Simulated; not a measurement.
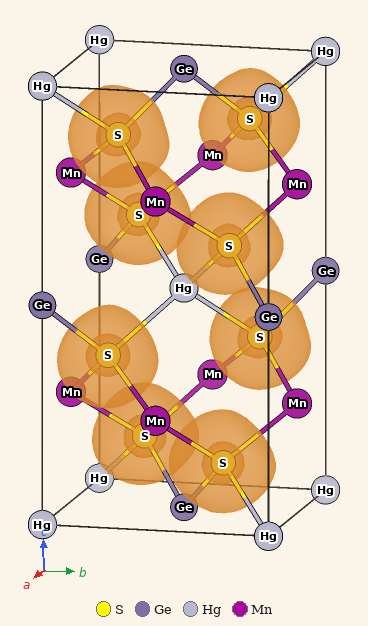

Figure. Mn$_{2}$HgGeS$_{4}$. Isosurface of the electron localisation function at 0.65 (orange), seen slightly off an axis. Core shells are left out. Sticks mark near contacts.

Space group I-42m; built by placing these elements on a known structure type; not relaxed (largest force 0.9 eV/Å); computed pressure about 11 GPa in this cell; Hubbard U of 1.89 eV on Mn d only; site moments Mn: +4.0 μB (×2) and −4.0 μB (×2) in one cell of 16 atoms (antiferromagnetic in this solution, which needn't be the ground state, with every nearest magnetic neighbour opposed); spin-polarised.

Level of theory: DFT, PAW plane waves, r2SCAN+U.

In a PAW calculation such maps are meaningful between the atoms, not at the nuclei.

Question: Identify the bonds, lone pairs and shells in this picture.

Answer: At this value the surface marks out eight regions on S in which the atom's valence shell and bonds are merged, counted in one cell of 16 atoms. Any copies at cell faces, edges or corners count once.

Values along some short contacts:
Ge–S (2.30 Å): the ELF peaks at about 0.85 in the valence shell of S, 0.8 Å from its nucleus, and is about 0.65 at the midpoint. Mn–S (2.33 Å): the ELF peaks at about 0.90 in the valence shell of S, 0.8 Å from its nucleus, and is about 0.45 at the midpoint.

The run behind this (8 atoms in its input) took 4.6 min (wall time) on one thread (processor not recorded). The program was a development build.
